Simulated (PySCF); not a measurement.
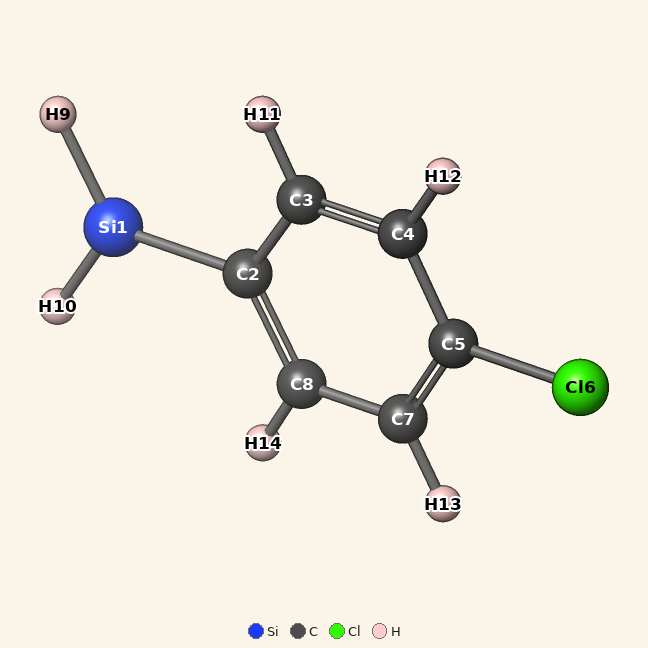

Charge 0, doublet. The computed structure is the end point of a GFN2-xTB optimisation. No frequency run is at hand to confirm it as a minimum. Level of theory: UKS B3LYP, pcH-1 on C Cl H Si, non-relativistic (PySCF 2.14.0).

Give the isotropic hyperfine couplings (Fermi-contact term alone) of Si1, C2, C3, C4, C5, Cl6, C7, C8, H9, H10, H11, H12, H13, H14.

```json
{"atom": "Si1", "isotope": "29Si", "a_iso (MHz)": "−137.0"}
{"atom": "C2", "isotope": "13C", "a_iso (MHz)": "−26.5"}
{"atom": "C3", "isotope": "13C", "a_iso (MHz)": "12.5"}
{"atom": "C4", "isotope": "13C", "a_iso (MHz)": "−11.5"}
{"atom": "C5", "isotope": "13C", "a_iso (MHz)": "16.0"}
{"atom": "Cl6", "isotope": "35Cl", "a_iso (MHz)": "0.9"}
{"atom": "C7", "isotope": "13C", "a_iso (MHz)": "−11.5"}
{"atom": "C8", "isotope": "13C", "a_iso (MHz)": "12.5"}
{"atom": "H9", "isotope": "1H", "a_iso (MHz)": "−48.7"}
{"atom": "H10", "isotope": "1H", "a_iso (MHz)": "−48.6"}
{"atom": "H11", "isotope": "1H", "a_iso (MHz)": "−8.1"}
{"atom": "H12", "isotope": "1H", "a_iso (MHz)": "3.4"}
{"atom": "H13", "isotope": "1H", "a_iso (MHz)": "3.4"}
{"atom": "H14", "isotope": "1H", "a_iso (MHz)": "−8.1"}
```

The geometry is semi-empirical. Around Si such bond lengths and angles can be off by a tenth of an ångström or more and by several degrees, and values that hang on the shape move with them.

The PySCF run behind this (14 atoms in its input) needed 44 s of wall time on one thread of AMD EPYC 9B45, with a peak memory of 0.97 GiB. The host was shared with other jobs, which can slow a run.
